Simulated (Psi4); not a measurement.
**C3H3NS (thiazole): PBE/6-31G(d) (spherical functions)**

Aim: the energy change on altering one bond length of C3H3NS (thiazole) at PBE/6-31G* (spherical functions), from 2 runs. 

Program for the calculation: Psi4 1.11.

2 further runs of the same task are left out: 2 set aside as unsound or not needed.

**1. The system as given**

The species is C3H3NS (8 atoms), meant as a singlet with charge 0. As SMILES, `c1cscn1`. The coordinates come from a PBE0-D4/def2-TZVP relaxation.

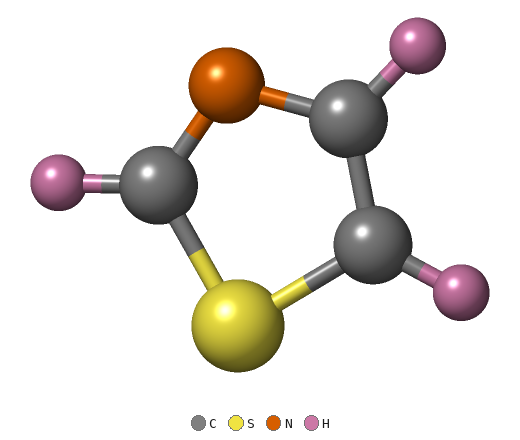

The structure, seen from a chosen angle (carbon grey, sulfur yellow, nitrogen orange, hydrogen pink).

**2. The energy at PBE/6-31G(d) (spherical functions)**

input.in reads:

```
memory 1600 MB

molecule system {
  C
  C 1 R2
  S 2 R3 1 A3
  C 3 R4 2 A4 1 D4
  N 4 R5 3 A5 2 D5
  H 1 R6 2 A6 3 D6
  H 2 R7 1 A7 6 D7
  H 4 R8 5 A8 1 D8

  R2 = 1.361163
  R3 = 1.704418
  A3 = 109.4639
  R4 = 1.715542
  A4 = 89.42383
  D4 = -0.00079
  R5 = 1.296219
  A5 = 114.98198
  D5 = 0.00024
  R6 = 1.081966
  A6 = 124.80292
  D6 = -179.99337
  R7 = 1.078508
  A7 = 128.73673
  D7 = 0.01365
  R8 = 1.081869
  A8 = 124.01832
  D8 = 179.98931
  symmetry c1
}

set {
  puream               true
  e_convergence        1e-09
  d_convergence        1e-08
  scf_type             pk
  dft_radial_points    99
  dft_spherical_points 590
}

result = energy('pbe/6-31G*')
```

Started as:

```bash
psi4 -n 1 input.in input.out
```

input.out:

```text
[...]
  Running in c1 symmetry.
[...]
  Nuclear repulsion =  206.486917231565343
[...]
  Multiplicity = 1
[...]
  Nalpha       = 22
  Nbeta        = 22
[...]
    Number of basis functions: 80
[...]
   @RKS iter   1:  -568.23096865681202    3.82066e-01   1.07673e-02 ADIIS/DIIS
[...]
   @RKS iter  13:  -568.64833679666276   -8.52651e-12   7.77975e-09 DIIS
[...]
    Orbital Energies [Eh]
    ---------------------
    Doubly Occupied:
       1A    -88.083705     2A    -13.999997     3A     -9.946844
       4A     -9.923547     5A     -9.921217     6A     -7.711185
       7A     -5.733083     8A     -5.728960     9A     -5.726190
      10A     -0.888469    11A     -0.735233    12A     -0.675411
      13A     -0.537833    14A     -0.518292    15A     -0.459239
      16A     -0.382770    17A     -0.373832    18A     -0.370958
      19A     -0.327541    20A     -0.256168    21A     -0.228806
      22A     -0.222629
[...]
  @RKS Final Energy:  -568.64833679666276
   => Energetics <=
    Nuclear Repulsion Energy =            206.4869172315653429
    One-Electron Energy =               -1189.4525001314914334
    Two-Electron Energy =                 463.9706162376617726
    DFT Exchange-Correlation Energy =     -49.6533701343985285
    Empirical Dispersion Energy =           0.0000000000000000
    VV10 Nonlocal Energy =                  0.0000000000000000
    Total Energy =                       -568.6483367966627611
[...]
 Multipole Moments:
 ------------------------------------------------------------------------------------
     Multipole            Electronic (a.u.)      Nuclear  (a.u.)        Total (a.u.)
 ------------------------------------------------------------------------------------
 L = 1.  Multiply by 2.5417464519 to convert [e a0] to [Debye]
 Dipole X            :          0.0001183           -0.0001672           -0.0000489
 Dipole Y            :         -1.6027099            1.7676560            0.1649461
 Dipole Z            :          1.5631303           -1.0424265            0.5207038
 Magnitude           :                                                    0.5462048
[...]
```

Wall time 17 s (1 thread of Intel Xeon Platinum 8375C at 2.90GHz (Ice Lake), shared host); peak memory 0.76 GiB.

**3. The distorted shape: energy and forces at PBE/6-31G(d) (spherical functions)**

c3h3ns.py reads:

```python
import psi4

psi4.set_memory(1600000000)
psi4.set_num_threads(1)
psi4.core.set_output_file('c3h3ns.out', False)

mol = psi4.geometry("""
0 1
C     -0.136016     0.355340     0.207174
C      1.176384     0.041140     0.029274
S      1.297784    -1.421260    -0.837726
C     -0.414516    -1.506660    -0.899526
N     -1.032816    -0.525160    -0.321126
H     -0.675700     1.673200     0.985500
H      2.050184     0.582240     0.356174
H     -0.913916    -2.330660    -1.391526
symmetry c1
""")

psi4.set_options({
    'basis': '6-31G*',
    'puream': True,
    'e_convergence': 1e-09,
    'd_convergence': 1e-08,
    'scf_type': 'pk',
    'dft_radial_points': 99,
    'dft_spherical_points': 590,
})

energy_value, wavefunction = psi4.gradient("PBE", molecule=mol, return_wfn=True)
psi4.oeprop(wavefunction, "MULLIKEN_CHARGES", "DIPOLE", "LOWDIN_CHARGES", title="PBE")
print('gradient / Eh bohr^-1')
print(energy_value.np.round(6))
print(f'energy = {wavefunction.energy():.10f} Eh')
```

Started as:

```bash
python c3h3ns.py
```

c3h3ns.out:

```text
[...]
  Running in c1 symmetry.
[...]
  Nuclear repulsion =  204.444067813760199
[...]
  Multiplicity = 1
[...]
  Nalpha       = 22
  Nbeta        = 22
[...]
    Number of basis functions: 80
[...]
   @RKS iter   1:  -568.10863350996033    3.67228e-01   1.12148e-02 ADIIS/DIIS
[...]
   @RKS iter  14:  -568.57525316894123   -1.36424e-12   2.34156e-09 DIIS
[...]
    Orbital Energies [Eh]
    ---------------------
    Doubly Occupied:
       1A    -88.089474     2A    -14.009303     3A     -9.960427
       4A     -9.954181     5A     -9.930299     6A     -7.716929
       7A     -5.738901     8A     -5.734769     9A     -5.731812
      10A     -0.895537    11A     -0.741215    12A     -0.673251
      13A     -0.542139    14A     -0.506470    15A     -0.451245
      16A     -0.378567    17A     -0.376185    18A     -0.363972
      19A     -0.298921    20A     -0.261312    21A     -0.234032
      22A     -0.226452
[...]
  @RKS Final Energy:  -568.57525316894123
   => Energetics <=
    Nuclear Repulsion Energy =            204.4440678137601992
    One-Electron Energy =               -1185.1885010886148848
    Two-Electron Energy =                 461.6851047314278844
    DFT Exchange-Correlation Energy =     -49.5159246255144296
    Empirical Dispersion Energy =           0.0000000000000000
    VV10 Nonlocal Energy =                  0.0000000000000000
    Total Energy =                       -568.5752531689412308
[...]
  -Total Gradient:
     Atom            X                  Y                   Z
    ------   -----------------  -----------------  -----------------
       1        0.040157640865    -0.063297503519    -0.037286390189
       2       -0.008130002669    -0.014735305526    -0.008799168332
       3       -0.020248467382     0.013532386065     0.007894485885
       4        0.003562226809     0.009527394281     0.005669330957
       5        0.018275435647    -0.020756438881    -0.012196229741
       6       -0.030773233481     0.073521864994     0.043414747276
       7       -0.006298836378    -0.003398284009    -0.002052064698
       8        0.003451005300     0.005615417694     0.003360922261
[...]
 Multipole Moments:
 ------------------------------------------------------------------------------------
     Multipole            Electronic (a.u.)      Nuclear  (a.u.)        Total (a.u.)
 ------------------------------------------------------------------------------------
 L = 1.  Multiply by 2.5417464519 to convert [e a0] to [Debye]
 Dipole X            :          1.2881643           -0.6988789            0.5892854
 Dipole Y            :         -2.2444990            2.1019474           -0.1425516
 Dipole Z            :         -1.3235757            1.2428878           -0.0806879
 Magnitude           :                                                    0.6116279
[...]
  Mulliken Charges: (a.u.)
   Center  Symbol    Alpha    Beta     Spin     Total
       1     C     2.95134  2.95134  0.00000  0.09731
       2     C     3.19370  3.19370  0.00000 -0.38740
       3     S     7.85455  7.85455  0.00000  0.29091
       4     C     3.09507  3.09507  0.00000 -0.19015
       5     N     3.63552  3.63552  0.00000 -0.27103
       6     H     0.46765  0.46765  0.00000  0.06469
       7     H     0.40099  0.40099  0.00000  0.19802
       8     H     0.40118  0.40118  0.00000  0.19765
   Total alpha = 22.00000, Total beta = 22.00000, Total charge =  0.00000
[...]
```

On the terminal:

```text
gradient / Eh bohr^-1
[[ 0.040158 -0.063298 -0.037286]
 [-0.00813  -0.014735 -0.008799]
 [-0.020248  0.013532  0.007894]
 [ 0.003562  0.009527  0.005669]
 [ 0.018275 -0.020756 -0.012196]
 [-0.030773  0.073522  0.043415]
 [-0.006299 -0.003398 -0.002052]
 [ 0.003451  0.005615  0.003361]]
energy = -568.5752531689 Eh
```

Run time: 22 s. Hardware: 1 thread of Intel Xeon Platinum 8375C at 2.90GHz (Ice Lake), shared host; peak memory 0.75 GiB.

**4. Results**

Level: PBE/6-31G* (spherical functions).

| quantity | value |
| --- | --- |
| first shape: total energy | -568.64834 Eh |
| first shape: dipole moment | 1.39 D |
| first shape: HOMO energy | -6.06 eV |
| first shape: LUMO energy | -1.38 eV |
| first shape: HOMO–LUMO gap | 4.68 eV |
| distorted shape: total energy | -568.57525 Eh |
| distorted shape: dipole moment | 1.55 D |
| distorted shape: HOMO energy | -6.16 eV |
| distorted shape: LUMO energy | -1.50 eV |
| distorted shape: HOMO–LUMO gap | 4.66 eV |
| distorted shape: largest force on an atom | 4.667 eV/Å |
| energy change with the C1–H6 bond stretched from 1.082 to 1.623 Å | 1.989 eV |

In words: With the C1–H6 bond stretched from 1.082 to 1.623 Å the energy rises by 1.99 eV (46 kcal/mol). The first shape isn't relaxed at this level, so the change isn't measured from a minimum. Mulliken charges (distorted shape) run from -0.39 on C2 to +0.29 on S3.
